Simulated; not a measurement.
# Bands of 1T-PbO₂ monolayer along high-symmetry lines in an electric field

1T-PbO₂ monolayer, a = 3.398 Å in the plane. Computed with PBE (a plane-wave cutoff of 420 eV and 18 × 18 × 1 k-points). The field stands at right angles to the layer. Each panel has its zero at its own valence-band top.

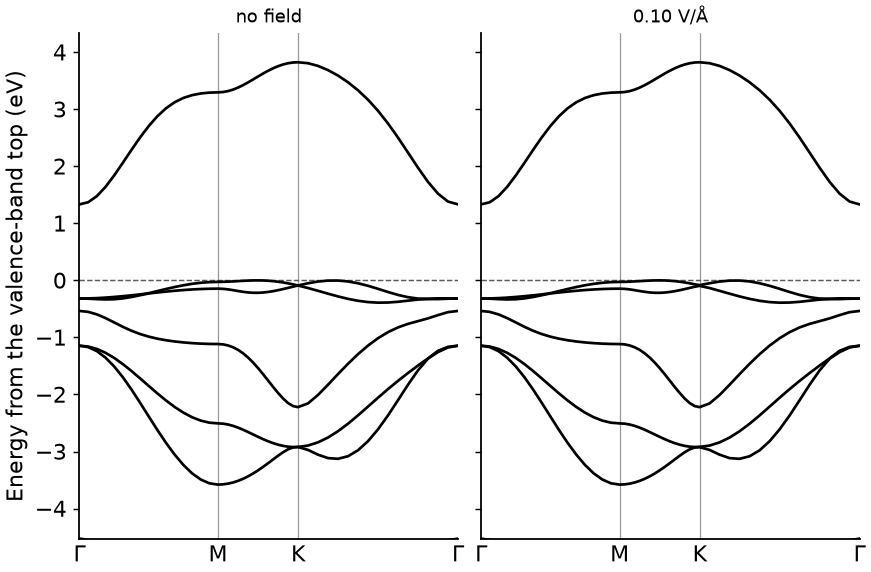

| field | gap on the path (eV) | smallest vertical gap (eV) | valence top | conduction bottom |
| --- | --- | --- | --- | --- |
| no field | 1.33 | 1.65 | between M and K (about 50 % of the way from M) | Γ |
| 0.10 V/Å | 1.33 | 1.65 | between M and K (about 50 % of the way from M) | Γ |

The gap on this path changes by less than 0.01 eV. Gaps from PBE tend to fall short of measured ones, often by a third or more. Spin–orbit coupling is left out.

Measured cost of the runs behind these results (PBE-D3(BJ), PbO2, 3 atoms, k-mesh 18×18×1, cutoff 420 eV), all on 2 threads of Arm Neoverse V1, shared host:

| run | wall time |
| --- | --- |
| SCF, bands and DOS | 11 s |
| SCF and bands | 11 s |
